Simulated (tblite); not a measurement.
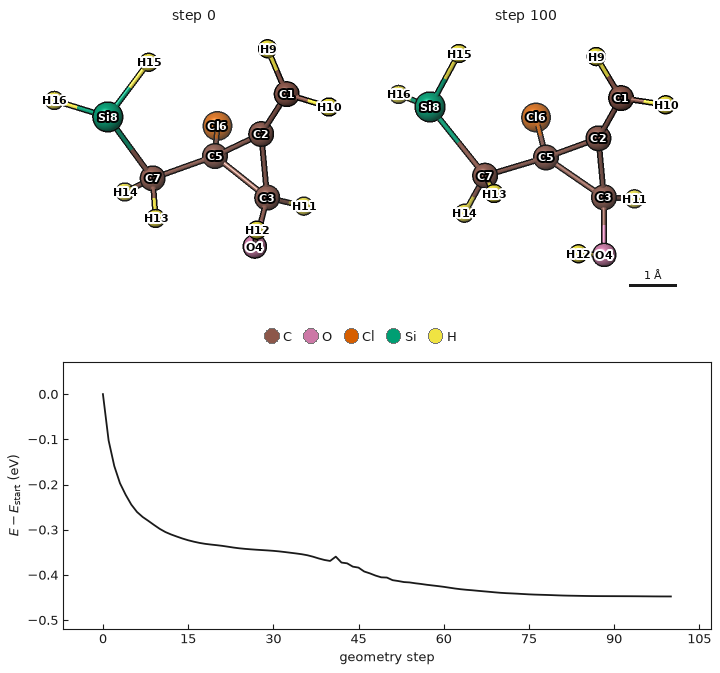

First and last geometry of a relaxation of C5H8ClOSi (multiplicity 2), with the history of the run. Style: ball-and-stick. Shown at a tilt.

All numbers below come from GFN2-xTB geometry optimisation, gas phase in tblite. 

What do the curves and the structures tell?

Answer. It converged. The energy falls by 0.448 eV in 100 geometry steps. The atom that moves furthest after the best rigid fit is H16 (0.93 Å). Largest moves by element: H 0.93 Å, O 0.54 Å, Si 0.53 Å, Cl 0.46 Å, C 0.39 Å. Among the contacts that change: Cl6–Si8 3.803 → 3.210 Å, C7–Si8 1.871 → 1.907 Å, C3–C5 1.497 → 1.526 Å, O4–H12 0.992 → 0.963 Å. Among the angles between lasting bonds that change: C3–C5–C7 114.4° → 122.7°, C1–C2–C5 155.8° → 147.6°, C2–C3–O4 116.6° → 123.8°. Among other motions, torsion angles change about C3–O4 by about 50°, C7–Si8 by about 40°, C5–C7 by about 40°. The run took 0.85 s on 1 thread of Arm Neoverse V1, on a shared host.

```csv
step,"E − E(0), eV"
0,0.0000
1,-0.1024
2,-0.1591
3,-0.1971
4,-0.2226
5,-0.2445
6,-0.2607
7,-0.2718
8,-0.2805
9,-0.2895
10,-0.2980
15,-0.3233
19,-0.3328
24,-0.3411
29,-0.3458
34,-0.3525
38,-0.3636
43,-0.3744
48,-0.4015
53,-0.4158
57,-0.4217
62,-0.4301
67,-0.4362
72,-0.4409
76,-0.4435
81,-0.4456
86,-0.4467
91,-0.4470
95,-0.4473
100,-0.4476
```
